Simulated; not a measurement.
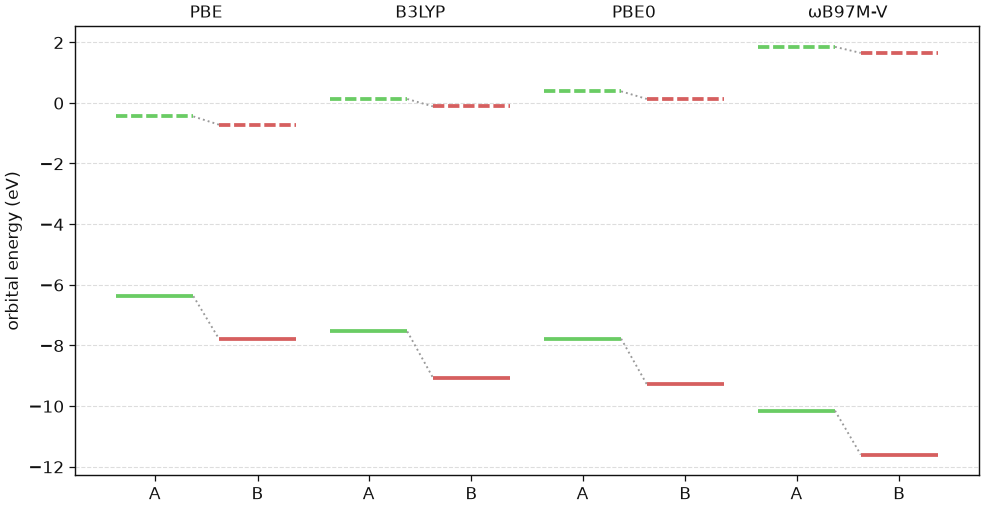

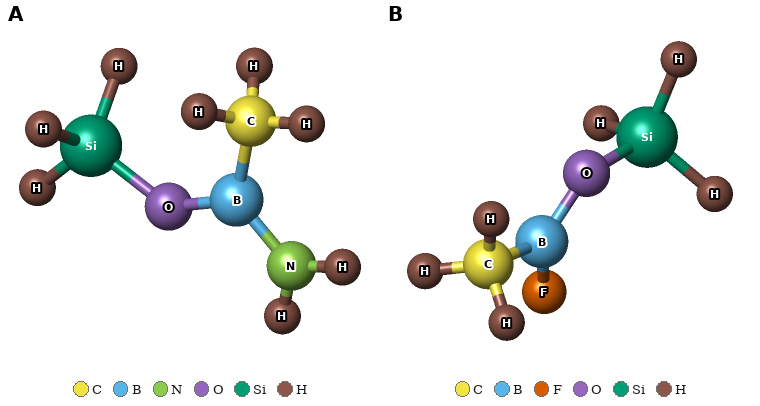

One change: A, CH₈BNOSi (SMILES CB(N)O[SiH3]), becomes B, CH₆BFOSi (SMILES CB(F)O[SiH3]). NH₂ on B is replaced by F. HOMO (solid) and LUMO (dashed) computed in def2-TZVPP at PBE0-D4/def2-TZVP geometries, both minima by their frequencies, gas phase. Empty levels above zero depend strongly on the basis.

> What does the change do to HOMO and LUMO?

PBE: the HOMO falls by 1.41 eV, the LUMO falls by 0.27 eV, and the separation goes from 5.93 to 7.07 eV. B3LYP: the HOMO falls by 1.53 eV, the LUMO falls by 0.24 eV, and the separation goes from 7.67 to 8.95 eV. PBE0: the HOMO falls by 1.50 eV, the LUMO falls by 0.25 eV, and the separation goes from 8.16 to 9.41 eV. ωB97M-V: the HOMO falls by 1.45 eV, the LUMO falls by 0.20 eV, and the separation goes from 12.00 to 13.25 eV.

> Do the functionals agree on the effect?

They agree on the direction for both levels; the HOMO shift lies between −1.53 and −1.41 eV and the LUMO shift between −0.27 and −0.20 eV, while the separations themselves differ by up to 6.2 eV between functionals.

Known limits of this run: one conformer of each flexible molecule.
